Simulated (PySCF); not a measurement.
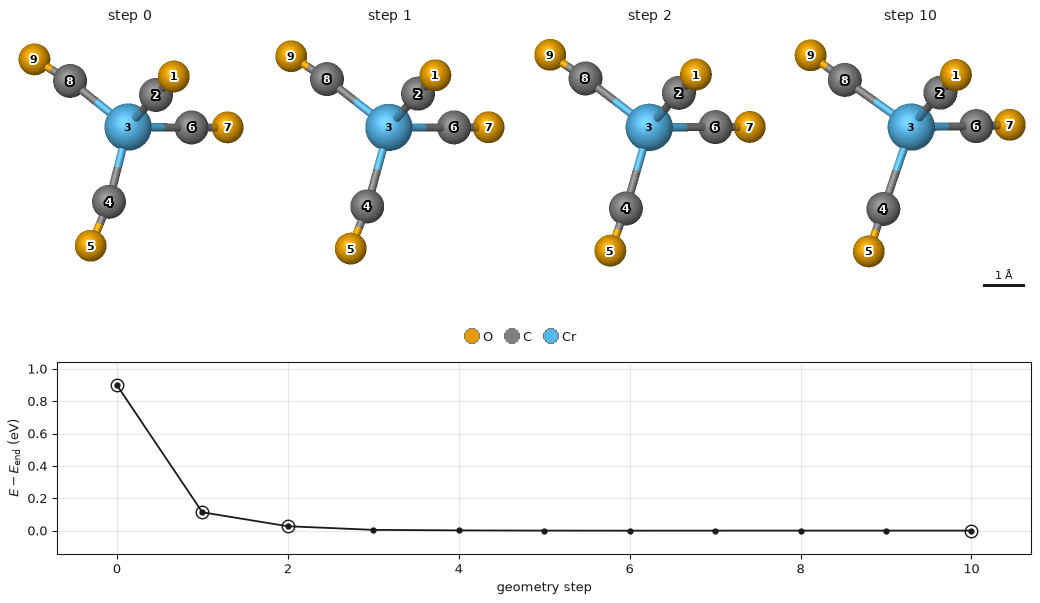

Frames of a relaxation of CrC4O4 (charge +1, multiplicity 6), marked on the history of the run. The picture is a ball-and-stick view, seen at a tilt.

The start comes from GFN2-xTB. Its atoms were then displaced at random by about 0.03 Å.

Computed with PBE0-D3(BJ)/def2-SVP geometry optimisation, gas phase (PySCF). 

Describe the path.

Answer. The largest move after the best rigid fit is that of C4, 0.23 Å. Largest moves by element: C 0.23 Å, O 0.19 Å, Cr 0.08 Å. Near-neighbour distances that change, for instance: Cr3–C4 1.932 → 2.159 Å, Cr3–C8 1.949 → 2.160 Å, C2–Cr3 2.029 → 2.161 Å, Cr3–C6 2.042 → 2.161 Å. Bond angles that change, for instance: Cr3–C4–O5 171.3° → 179.7°, C4–Cr3–C8 116.2° → 108.9°, Cr3–C8–O9 173.1° → 179.2°. The energy falls by 0.900 eV in 10 geometry steps. Cost: 3.4 min on 1 thread of AMD EPYC 9R45 96-Core Processor, on a shared host. From step 0 to 1: C and O atoms move most (0.12 Å), energy −0.786 eV. From step 1 to 2: C4 moves most (0.06 Å), energy −0.086 eV. From step 2 to 10: O7 moves most (0.08 Å), energy −0.027 eV.

```csv
step,"E − E(0), eV"
0,0.0000
1,-0.7864
2,-0.8727
3,-0.8951
4,-0.8983
5,-0.8997
6,-0.9001
7,-0.8998
8,-0.8997
9,-0.8997
10,-0.8998
```
